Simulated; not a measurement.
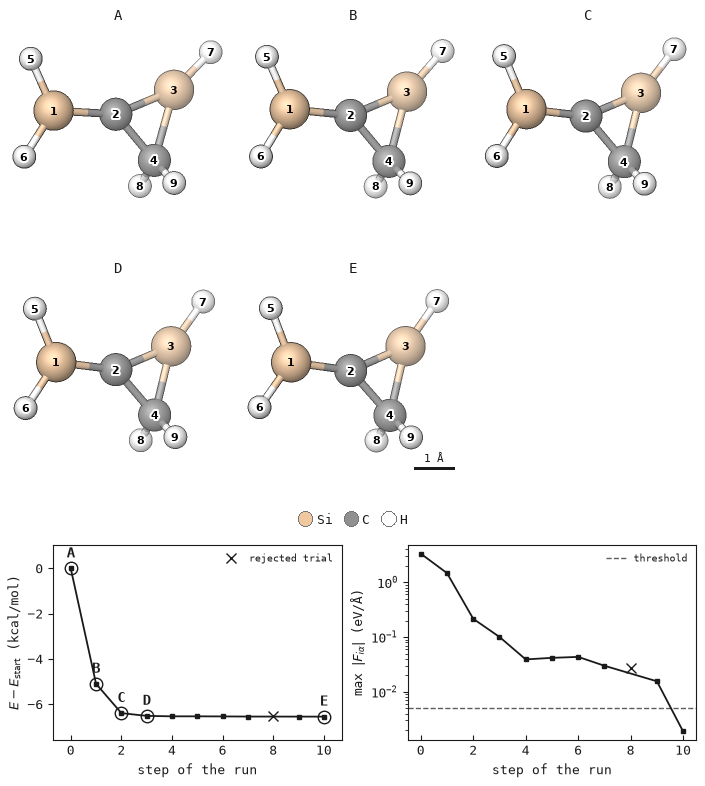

Frames of a relaxation of C₂H₅Si₂ (charge +1), marked on the history of the run. Style: ball-and-stick. Shown at a tilt.

Level of theory: RKS PBE0-D4/def2-TZVP. Set-up: force threshold 0.005 eV/Å; at most 200 steps.

Q: What happens along the run?

A: The energy falls by 6.54 kcal/mol in 9 accepted moves (10 points after the start). Largest force component: 3.3 eV/Å at the start, 0.0019 eV/Å at the end. The line search rejected the trial step at point 8 of the run, counted from 0. The largest move after the best rigid fit is that of H7, 0.27 Å. Largest moves by element: H 0.27 Å, Si 0.13 Å, C 0.08 Å. Among the contacts that change: C2–Si3 1.802 → 1.710 Å, Si3–C4 1.881 → 1.815 Å, Si1–C2 1.790 → 1.723 Å, Si3–H7 1.439 → 1.475 Å. Bond angles that change, for instance: C2–Si3–H7 158.6° → 150.5°, C4–Si3–H7 150.3° → 156.3°, Si1–C2–C4 135.9° → 141.3°. From step 0 to 1: H7 moves most (0.09 Å), energy −5.09 kcal/mol. From step 1 to 2: H7 moves most (0.10 Å), energy −1.29 kcal/mol. From step 2 to 3: H atoms move most (0.04 Å), energy −0.12 kcal/mol. From step 3 to 10: H6 moves most (0.04 Å), energy −0.03 kcal/mol.

Timing: the PBE0-D4/def2-TZVP relaxation behind this (9 atoms in its input) took 53 s of wall time on 2 threads of Arm Neoverse V1. The command was `dft run in.yaml --threads 2 --pin off --events-out ev --progress --plain --max-ram 4352MiB`. The host was shared, and the program was a development build.
